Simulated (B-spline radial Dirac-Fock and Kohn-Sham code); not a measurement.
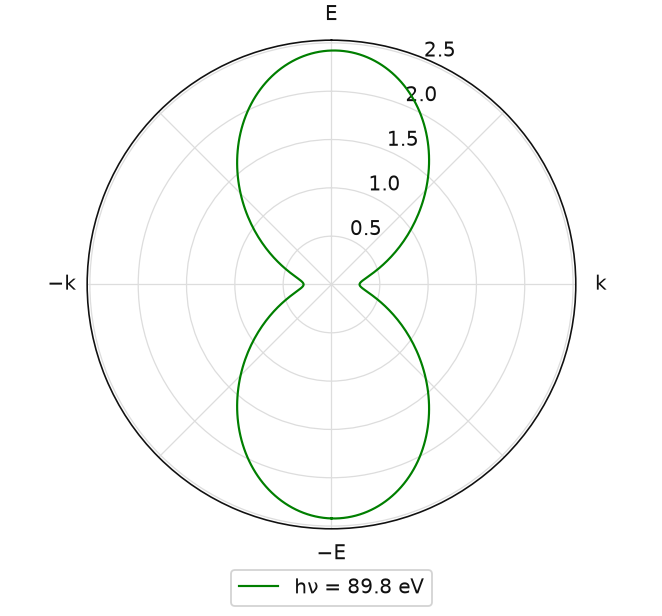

Angular distribution of photoelectrons from P4 (6d3/2) in the plane of the polarisation E (up) and the photon direction k (right), relative to an isotropic one. Species: neutral Sg. Level of theory: a Dirac–Hartree–Slater potential; 1 + βP₂(cos θ) + (δ + γ cos²θ) sin θ cos φ with E1 and E1–E2 terms; calculated with a B-spline radial code. Open shells are averaged over j.

**What are β, γ and δ at 89.8 eV?**

β = 1.421, γ = 0.070, δ = 0.001.

**Is the pattern at 89.8 eV symmetric between forward and backward?**

Nearly; the non-dipole terms change it by under 5 % at 45° from E.
